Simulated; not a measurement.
Run report: GeH2F4, nudged elastic band

GeH2F4, computed with RKS r2SCAN-D4/def2-SVP.

It belongs to a series of runs on one base structure; here: band between the two ends.

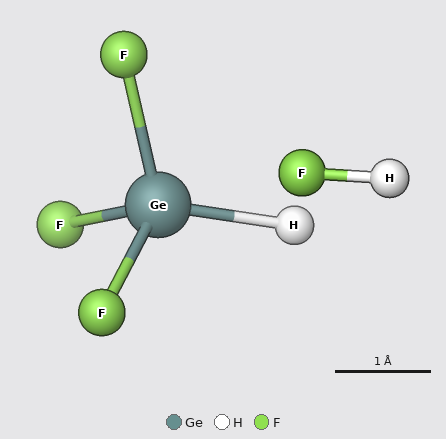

**Figure 1.** The starting structure (ball-and-stick view, seen at a tilt). Sticks mark near contacts. Bond lengths as drawn: F–Ge 1.71 to 1.72 Å, F–H 0.93 Å and Ge–H 1.51 Å.

The input
```yaml
crystal:
  periodic: [false, false, false]
  atoms:
    - { symbol: Ge, position_ang: [0.275264, 0.0, -0.017219] }
    - { symbol: H, position_ang: [0.519687, 0.0, 1.477043] }
    - { symbol: F, position_ang: [1.793798, 0.0, -0.830645] }
    - { symbol: F, position_ang: [-0.519623, 1.394073, -0.621979] }
    - { symbol: F, position_ang: [-0.519623, -1.394073, -0.621978] }
    - { symbol: F, position_ang: [-2.109104, 0.0, 1.158561] }
    - { symbol: H, position_ang: [-2.326697, 0.0, 2.059717] }
basis:
  gaussian: { orbitals: def2-SVP }
hamiltonian:
  xc: r2scan
  dispersion: d4
neb:
  order_check: false
  images: 5
  f_tol: 0.05
  max_iterations: 60
  final_atoms:
    - { symbol: Ge, position_ang: [-0.42766648, -0.00113646, -0.63967497] }
    - { symbol: H, position_ang: [0.00619327, 0.003129, 2.90781653] }
    - { symbol: F, position_ang: [0.97751998, -0.00223118, 0.32051069] }
    - { symbol: F, position_ang: [-0.43685001, 1.39006948, -1.61841381] }
    - { symbol: F, position_ang: [-0.43554586, -1.38884789, -1.62339532] }
    - { symbol: F, position_ang: [-1.81782049, -0.00359074, 0.34308237] }
    - { symbol: H, position_ang: [-0.75212841, 0.0026078, 2.91357451] }
  initial_path:
    images:
      - { positions_ang: [[0.275264, 0.0, -0.017219], [0.519687, 0.0, 1.477043], [1.793798, 0.0, -0.830645], [-0.519623, 1.394073, -0.621979], [-0.519623, -1.394073, -0.621978], [-2.109104, 0.0, 1.158561], [-2.326697, 0.0, 2.059717]] }
      - { positions_ang: [[0.18544332, -1.0e-08, -0.00930116], [0.33842574, 7.0e-08, 1.62012842], [1.72873487, -1.0e-08, -0.72971898], [-0.6052811, 1.38634862, -0.60306881], [-0.60528106, -1.38634871, -0.60306802], [-2.03366582, -1.0e-08, 0.97277032], [-1.89467396, 5.0e-08, 1.95575823]] }
      - { positions_ang: [[0.09562264, -2.0e-08, -0.00138331], [0.15716448, 1.5e-07, 1.76321385], [1.66367175, -3.0e-08, -0.62879297], [-0.69093919, 1.37862424, -0.58415862], [-0.69093912, -1.37862443, -0.58415804], [-1.95822765, -2.0e-08, 0.78697963], [-1.46265091, 1.1e-07, 1.85179946]] }
      - { positions_ang: [[0.00580196, -3.0e-08, 0.00653453], [-0.02409677, 2.2e-07, 1.90629927], [1.59860862, -4.0e-08, -0.52786695], [-0.77659729, 1.37089986, -0.56524843], [-0.77659718, -1.37090014, -0.56524806], [-1.88278947, -3.0e-08, 0.60118895], [-1.03062787, 1.6e-07, 1.7478407]] }
      - { positions_ang: [[-0.13868752, -0.00037884, -0.20886864], [-0.01400009, 0.00104315, 2.24013836], [1.39157908, -0.00074376, -0.24507441], [-0.6633482, 1.37728973, -0.91630356], [-0.66291341, -1.37688273, -0.91796381], [-1.86113315, -0.00119693, 0.51515342], [-0.93779472, 0.00086937, 2.13641863]] }
      - { positions_ang: [[-0.283177, -0.00075765, -0.4242718], [-0.00390341, 0.00208607, 2.57397744], [1.18454953, -0.00148747, 0.03771814], [-0.55009911, 1.38367961, -1.26735868], [-0.54922963, -1.38286531, -1.27067957], [-1.83947682, -0.00239384, 0.4291179], [-0.84496156, 0.00173859, 2.52499657]] }
      - { positions_ang: [[-0.42766648, -0.00113646, -0.63967497], [0.00619327, 0.003129, 2.90781653], [0.97751998, -0.00223118, 0.32051069], [-0.43685001, 1.39006948, -1.61841381], [-0.43554586, -1.38884789, -1.62339532], [-1.81782049, -0.00359074, 0.34308237], [-0.75212841, 0.0026078, 2.91357451]] }
```

Command:
```bash
dft run input.yaml --threads 4 --pin off --max-ram 5120MiB --backend cpu --events-out ev --progress --plain --runs-dir out
```

The program's output
```
Engine: dft, x86_64-unknown-linux-gnu
Functional definition: r2SCAN
  parameter k0 = 0.174
  parameter k1 = 0.065
  parameter a1 = 4.9479
  exchange = r2scan_x(k0 = k0, k1 = k1, a1 = a1)
  correlation = r2scan_c
1059 factors; their error is unknown
mean field evaluation 1: about -67395.3093 eV, gradient 6.1e1 eV
mean field evaluation 2: about -67381.9544 eV, gradient 1.1e2 eV
mean field evaluation 4: about -67400.6971 eV, gradient 3.5e0 eV
mean field evaluation 8: about -67400.6499 eV, gradient 3.6e-2 eV
mean field -67400.64993566 eV, -2476.9281993340 hartree, gradient 7.2e-5 eV, S^2 0.000000; 0 other end points of the search recorded, 0 dependent functions left out
the calculation of the forces begins
reference -67400.64994413 eV, -2476.9281996454 hartree; 35, 35 occupied and 63, 63 virtual orbitals, 1059 factors
1059 factors; their error is unknown
mean field evaluation 16: about -67395.3202 eV, gradient 6.1e1 eV
mean field -67400.82254855 eV, -2476.9345427409 hartree, gradient 3.8e-5 eV, S^2 0.000000; 0 other end points of the search recorded, 0 dependent functions left out
[... from here on the field's lines of each further geometry are left out, up to the last ...]
NEB iter   1: max|band force component| = 1.181e1 eV/Å  barrier→ = 3.4053 eV  barrier← = 3.5782 eV  Δτ_max = 0.2000 Å  (190 SCF iters)
NEB iter   2: max|band force component| = 6.346e0 eV/Å  barrier→ = 2.0484 eV  barrier← = 2.2212 eV  Δτ_max = 0.2000 Å  (170 SCF iters)
NEB iter   3: max|band force component| = 2.530e0 eV/Å  barrier→ = 1.5000 eV  barrier← = 1.6729 eV  Δτ_max = 0.2000 Å  (152 SCF iters)
NEB iter   4: max|band force component| = 1.010e0 eV/Å  barrier→ = 1.1490 eV  barrier← = 1.3218 eV  Δτ_max = 0.2000 Å  (151 SCF iters)
NEB iter   5: max|band force component| = 1.320e0 eV/Å  barrier→ = 1.0994 eV  barrier← = 1.2723 eV  Δτ_max = 0.0995 Å  (144 SCF iters)
NEB iter   6: max|band force component| = 9.697e-1 eV/Å  barrier→ = 1.1155 eV  barrier← = 1.2884 eV  CI = image 3  Δτ_max = 0.2000 Å  (146 SCF iters)
NEB iter   7: max|band force component| = 5.983e-1 eV/Å  barrier→ = 1.4664 eV  barrier← = 1.6393 eV  CI = image 3  Δτ_max = 0.0684 Å  (144 SCF iters)
NEB iter   8: max|band force component| = 2.484e-1 eV/Å  barrier→ = 1.4482 eV  barrier← = 1.6210 eV  CI = image 3  Δτ_max = 0.0227 Å  (141 SCF iters)
NEB iter   9: max|band force component| = 1.376e-1 eV/Å  barrier→ = 1.4415 eV  barrier← = 1.6143 eV  CI = image 3  Δτ_max = 0.0069 Å  (135 SCF iters)
the calculation of the forces begins
reference -67400.71745291 eV, -2476.9306805473 hartree; 35, 35 occupied and 63, 63 virtual orbitals, 1059 factors
1059 factors; their error is unknown
mean field -67399.20808076 eV, -2476.8752121437 hartree, gradient 1.8e-5 eV, S^2 0.000000; 1 other end points of the search recorded, 0 dependent functions left out
the calculation of the forces begins
reference -67399.20808860 eV, -2476.8752124318 hartree; 35, 35 occupied and 63, 63 virtual orbitals, 1059 factors
NEB iter  10: max|band force component| = 3.869e-2 eV/Å  barrier→ = 1.4412 eV  barrier← = 1.6141 eV  CI = image 3  Δτ_max = 0.0000 Å  (276 SCF iters)
```

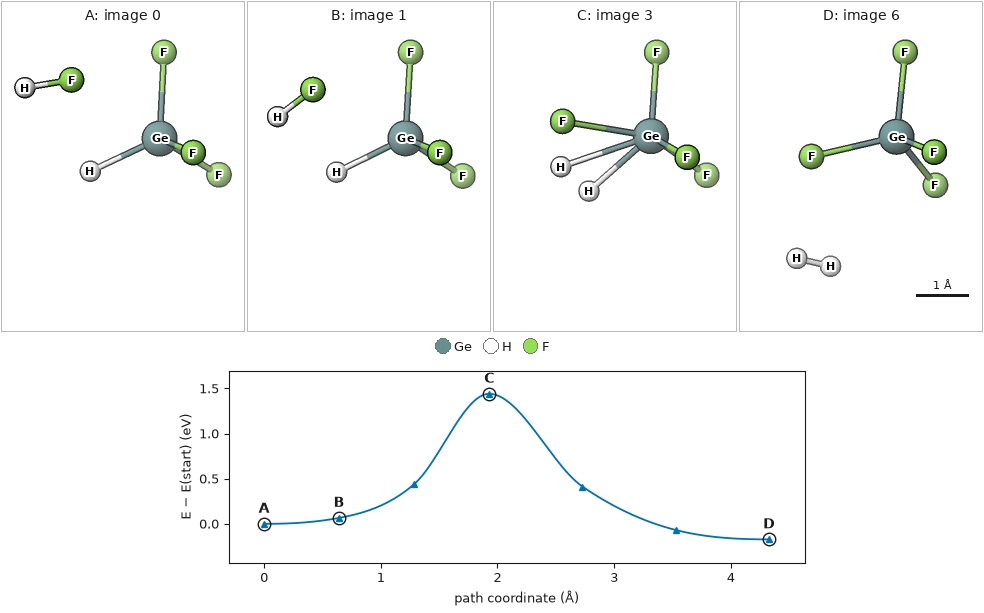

**Figure 2.** Images of the last band (counted from 0; ball-and-stick, seen at a tilt) above the energy along the path; the line is a cubic interpolation that uses the forces. The highest image is number 3, 1.441 eV above the start and 1.614 eV above the end (the climbing image); the end lies 0.173 eV below the start. The path is 4.33 Å long. The band converged in 10 iterations.

```
Total energy: -67399.23411038 eV, -2476.8761687149 hartree
Atom 0 at    -0.263274    -0.000210    -0.018850 Å, force    -0.002057     0.000110     0.002928 eV/Å
Atom 1 at     0.064781     0.001289     1.720736 Å, force    -0.014013    -0.000056    -0.004839 eV/Å
Atom 2 at     1.456258    -0.000783    -0.165249 Å, force     0.014634     0.000020     0.007223 eV/Å
Atom 3 at    -0.664570     1.459353    -0.811082 Å, force    -0.002529    -0.014257    -0.003824 eV/Å
Atom 4 at    -0.664751    -1.458814    -0.812800 Å, force    -0.002492     0.014172    -0.003772 eV/Å
Atom 5 at    -1.909331    -0.001247     0.970583 Å, force    -0.030443     0.000072     0.000900 eV/Å
Atom 6 at    -0.905410     0.000412     1.720162 Å, force     0.036899    -0.000060     0.001385 eV/Å
Dipole moment:     0.004959     0.000138     0.490519 e Å
this run last wrote the band of iteration 10 to [file]
```

The last band as extended XYZ (Å, eV, eV/Å)
```
7
Properties=species:S:1:pos:R:3:forces:R:3 image=0 energy=-67400.67532
Ge    0.2753    0.0000   -0.0172    0.0094   0.0000   0.0128
H     0.5197    0.0000    1.4770   -0.0074   0.0000  -0.0130
F     1.7938    0.0000   -0.8306   -0.0027   0.0000  -0.0024
F    -0.5196    1.3941   -0.6220    0.0004  -0.0010   0.0007
F    -0.5196   -1.3941   -0.6220    0.0004   0.0010   0.0007
F    -2.1091    0.0000    1.1586   -0.0053   0.0000   0.0282
H    -2.3267    0.0000    2.0597    0.0052   0.0000  -0.0270
7
Properties=species:S:1:pos:R:3:forces:R:3 image=1 energy=-67400.60982
Ge    0.1490    0.0000   -0.0013    0.0659   0.0000  -0.0089
H     0.2826    0.0001    1.5103    0.0575  -0.0003  -0.0209
F     1.7557   -0.0001   -0.6171    0.0409   0.0002  -0.1008
F    -0.5701    1.3953   -0.6906    0.0248  -0.0045   0.0219
F    -0.5702   -1.3951   -0.6909    0.0249   0.0045   0.0220
F    -2.1259   -0.0006    1.1109   -0.0355   0.0001  -0.0001
H    -1.8073    0.0004    1.9820   -0.1785   0.0001   0.0868
7
Properties=species:S:1:pos:R:3:forces:R:3 image=2 energy=-67400.23521
Ge   -0.0210    0.0000    0.0172    0.4267   0.0007   0.0589
H     0.1442    0.0010    1.5638    0.1687  -0.0010  -0.2938
F     1.6475   -0.0006   -0.3702    0.3631   0.0003  -0.3928
F    -0.6419    1.4046   -0.7474    0.0300  -0.1098   0.1214
F    -0.6421   -1.4041   -0.7481    0.0300   0.1099   0.1228
F    -2.0331   -0.0009    1.1208   -0.2169   0.0005   0.2977
H    -1.3400    0.0002    1.7674   -0.8016  -0.0005   0.0858
7
Properties=species:S:1:pos:R:3:forces:R:3 image=3 energy=-67399.23410
Ge   -0.2633   -0.0002   -0.0188   -0.0021   0.0001   0.0029
H     0.0648    0.0013    1.7207   -0.0140  -0.0001  -0.0048
F     1.4563   -0.0008   -0.1652    0.0146   0.0000   0.0072
F    -0.6646    1.4594   -0.8111   -0.0025  -0.0143  -0.0038
F    -0.6648   -1.4588   -0.8128   -0.0025   0.0142  -0.0038
F    -1.9093   -0.0012    0.9706   -0.0304   0.0001   0.0009
H    -0.9054    0.0004    1.7202    0.0369  -0.0001   0.0014
7
Properties=species:S:1:pos:R:3:forces:R:3 image=4 energy=-67400.26247
Ge   -0.4300   -0.0005   -0.2098   -0.2289  -0.0003  -0.2625
H     0.0738    0.0018    2.0463    0.1152   0.0008   0.3521
F     1.2483   -0.0010    0.1673   -0.2741  -0.0006   0.2468
F    -0.5762    1.4795   -1.0403    0.0126   0.0173  -0.2492
F    -0.5759   -1.4788   -1.0435    0.0128  -0.0174  -0.2506
F    -1.9360   -0.0020    0.6438    0.0026  -0.0010  -0.2610
H    -0.6904    0.0011    2.0398    0.3598   0.0012   0.4244
7
Properties=species:S:1:pos:R:3:forces:R:3 image=5 energy=-67400.74408
Ge   -0.4415   -0.0008   -0.4351    0.0207  -0.0001  -0.0967
H     0.0446    0.0023    2.4515    0.0225   0.0004   0.1602
F     1.0707   -0.0016    0.3527   -0.0968  -0.0005   0.0246
F    -0.4977    1.4252   -1.3607   -0.0016  -0.0282  -0.1285
F    -0.4967   -1.4241   -1.3650   -0.0015   0.0284  -0.1290
F    -1.8541   -0.0029    0.5190    0.0291  -0.0005  -0.0133
H    -0.7116    0.0018    2.4411    0.0276   0.0005   0.1827
7
Properties=species:S:1:pos:R:3:forces:R:3 image=6 energy=-67400.84820
Ge   -0.4277   -0.0011   -0.6397   -0.0169  -0.0004   0.0201
H     0.0062    0.0031    2.9078   -0.0135   0.0000   0.0015
F     0.9775   -0.0022    0.3205   -0.0069   0.0000  -0.0119
F    -0.4369    1.3901   -1.6184    0.0015   0.0067   0.0006
F    -0.4355   -1.3888   -1.6234    0.0015  -0.0064   0.0007
F    -1.8178   -0.0036    0.3431    0.0237   0.0000  -0.0153
H    -0.7521    0.0026    2.9136    0.0107   0.0001   0.0043
```

Summary

| quantity | value |
| --- | --- |
| outcome | converged |
| highest image above the start | 1.441 eV |
| highest image above the end | 1.614 eV |
| hardware | 4 threads of AMD EPYC (Zen 3), 24 GiB of memory available, shared host |
| wall time | 67 s (CPU time 4.2 min) |
| peak memory | 0.19 GiB |

Notes

Whether the highest image is a saddle point, and of what order, was not checked.
